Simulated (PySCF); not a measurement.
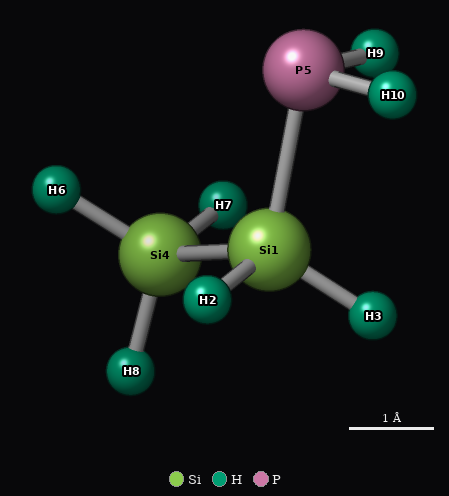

Figure 1. The structure as given in the input (ball-and-stick view, seen at a tilt; atoms are numbered from 1 in the order of the input). Bond lengths as drawn: H–P 1.42 Å, H–Si 1.49 Å, P–Si 2.26 Å and Si–Si 2.34 Å.

# Run report: Si2PH7, geometry relaxation

- system: Si2PH7
- method: RKS PBE0-D4/def2-TZVP, density fitting (PySCF 2.14.0)

## The input
```python
import json, numpy as np
from pyscf import gto, scf, dft, mp, cc
EV, BOHR = 27.211386245988, 0.529177210903
mol = gto.M(atom="""
Si -0.337598 -0.140072 -0.953428
H 0.953185 -0.473790 -1.615330
H -1.437948 -0.412643 -1.919735
Si -0.616577 -1.459097 0.956958
P -0.235027 2.027249 -0.321598
H 0.481834 -1.201185 1.925549
H -1.912712 -1.126024 1.608983
H -0.621529 -2.903577 0.602278
H -1.606598 2.079049 0.045617
H -0.472977 2.537635 -1.625780
""", basis="def2-tzvp", charge=0, spin=0, max_memory=8670, verbose=0)
def mean_field(mol, dm=None):
    mf = dft.RKS(mol, xc="pbe0").density_fit()
    mf.conv_tol = 1e-9; mf.grids.level = 4
    mf.kernel(dm0=dm)
    if not mf.converged: mf = mf.newton().run(mf.mo_coeff, mf.mo_occ)
    assert mf.converged
    return mf
def d4(mol):
    from pyscf.dispersion.dftd4 import DFTD4Dispersion
    real = gto.M(atom=[(mol.atom_pure_symbol(i), mol.atom_coord(i)) for i in range(10)], unit='B', charge=mol.charge, spin=None, basis='def2-svp', verbose=0)
    r = DFTD4Dispersion(real, xc="pbe0", atm=True).get_dispersion(grad=True); return r["energy"], r["gradient"]
def energy_and_gradient(mol, dm=None):
    mf = mean_field(mol, dm); e, g = d4(mol)
    return mf, (mf.e_tot + e) * EV, (mf.nuc_grad_method().kernel()[:10] + g) * EV / BOHR
out = {}
# rational-function steps on a BFGS-updated Hessian; the first Hessian (eV/A^2) comes from GFN2-xTB
H = np.load("h0.npy"); x = mol.atom_coords(unit="A").ravel(); dm = old = None; trust = 0.2; steps = []
for it in range(90):
    mol.set_geom_(x.reshape(-1, 3), unit="A"); mf, e, g = energy_and_gradient(mol, dm); g = g.ravel(); dm = mf.make_rdm1()
    print(f"relax step {it + 1}: E = {e:.6f} eV, largest force component {abs(g).max():.4f} eV/A", flush=True); steps.append([e, x.reshape(-1, 3).tolist(), (-g).reshape(-1, 3).tolist()])
    if abs(g).max() < 0.008: out['converged'] = True; break
    if old is not None:
        s, z = x - old[0], g - old[1]
        if s @ z > 1e-8: H = H + np.outer(z, z) / (s @ z) - np.outer(H @ s, H @ s) / (s @ H @ s)
        trust = max(0.03, trust / 2) if e > old[2] + 1e-4 else min(0.35, trust * 1.3)
    w, V = np.linalg.eigh(H); w = np.maximum(abs(w), 0.08); f = V.T @ g; M = np.diag(np.append(w, 0.0)); M[-1, :-1] = M[:-1, -1] = f
    dx = V @ (-f / (w - np.linalg.eigvalsh(M)[0])); big = np.linalg.norm(dx.reshape(-1, 3), axis=1).max(); dx *= min(1, trust / big)
    old = (x, g, e); x = x + dx
out.update(energy=e, forces=steps[-1][2], positions=steps[-1][1], steps=steps)
out['s2'] = mf.spin_square()[0]; out['nelec'] = mol.nelec
print(f"Total energy {out['energy']:.6f} eV, <S^2> {out['s2']:.4f}")
json.dump(out, open("out.json", "w"), default=float)
```

Launch command:
```bash
OMP_NUM_THREADS=4 python run.py
```

## Log
```
relax step 1: E = -25148.594430 eV, largest force component 0.0176 eV/A
relax step 2: E = -25148.594538 eV, largest force component 0.0055 eV/A
Total energy -25148.594538 eV, <S^2> 0.0000
```

## Trajectory as extended XYZ (Å, eV, eV/Å), 2 frames, from step=1 to step=2
```
10
Properties=species:S:1:pos:R:3:forces:R:3 step=1 energy=-25148.59443
Si   -0.3376   -0.1401   -0.9534   -0.0176   0.0142  -0.0016
H     0.9532   -0.4738   -1.6153    0.0071  -0.0012   0.0025
H    -1.4379   -0.4126   -1.9197    0.0032  -0.0070  -0.0019
Si   -0.6166   -1.4591    0.9570   -0.0173   0.0030  -0.0011
P    -0.2350    2.0272   -0.3216    0.0148  -0.0001   0.0117
H     0.4818   -1.2012    1.9255    0.0062  -0.0015  -0.0013
H    -1.9127   -1.1260    1.6090    0.0074   0.0009  -0.0010
H    -0.6215   -2.9036    0.6023    0.0042  -0.0056   0.0017
H    -1.6066    2.0790    0.0456   -0.0027  -0.0012  -0.0041
H    -0.4730    2.5376   -1.6258   -0.0053  -0.0015  -0.0049
10
Properties=species:S:1:pos:R:3:forces:R:3 step=2 energy=-25148.59454
Si   -0.3399   -0.1386   -0.9535    0.0055  -0.0049  -0.0007
H     0.9550   -0.4724   -1.6087   -0.0024   0.0005   0.0016
H    -1.4350   -0.4160   -1.9243    0.0003   0.0029  -0.0016
Si   -0.6186   -1.4591    0.9560    0.0037   0.0011   0.0008
P    -0.2354    2.0281   -0.3211   -0.0040  -0.0004  -0.0012
H     0.4854   -1.2037    1.9195   -0.0008   0.0007  -0.0017
H    -1.9107   -1.1236    1.6135   -0.0010  -0.0005   0.0031
H    -0.6245   -2.9042    0.6026   -0.0021   0.0006  -0.0015
H    -1.6074    2.0803    0.0454    0.0013   0.0014  -0.0015
H    -0.4744    2.5377   -1.6258   -0.0004  -0.0014   0.0027
```

## Results in brief

- outcome: converged
- total energy: −25148.5945 eV
- largest force (length of the vector) at the end: 0.007 eV/Å
- hardware: 4 threads of Arm Neoverse V1, 23 GiB of memory available, shared host
- wall time: 19 s (CPU time 66 s)
- peak memory: 1.4 GiB
